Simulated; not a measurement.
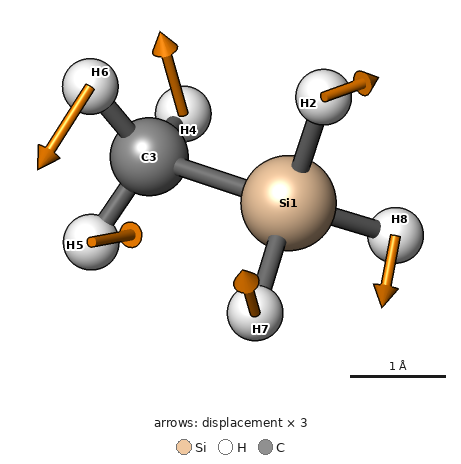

A relaxation of CH₆Si. The starting structure is drawn; orange arrows show the displacements, magnified 3 times. The two geometries are superimposed by the best rigid fit.

A ball-and-stick model, seen from a free direction.

The run prepares the start of a later molecular dynamics calculation, from a guessed geometry.

The calculation used RKS B3LYP-D4/6-31G*. Set-up: no spin polarisation; force threshold 0.02 eV/Å; at most 40 steps.

Atoms of which element are displaced furthest, and by how much?

Hydrogen: up to 0.35 Å, against 0.02 Å for carbon.

What happened in the run?

The largest moves after the best rigid fit, 0.35 Å, are those of H4, H5 and H6. Largest moves by element: H 0.35 Å, C 0.02 Å. Si stays in place. Near-neighbour distances that change, for instance: Si1–H2 1.460 → 1.490 Å, Si1–C3 1.870 → 1.887 Å, C3–H4 1.110 → 1.096 Å. Among other motions, groups turn about Si1–C3 by about 30°. After 6 accepted moves (8 points after the start) the energy has fallen by 9.00 kJ/mol. Largest force component: 0.57 eV/Å at the start, 0.017 eV/Å at the end. The line search rejected the trial steps at points 4, 6 of the run, counted from 0.

Cost: the B3LYP-D4/6-31G* relaxation behind this (8 atoms in its input) took 10 s (wall time) on one thread of Arm Neoverse V2, with a peak memory of 0.1 GiB. Launch command: `dft run input.yaml --threads 1 --pin off --max-ram 2048MiB --backend cpu --events-out ev --progress --plain --runs-dir out`. The host was shared with other jobs. The program was a development build.
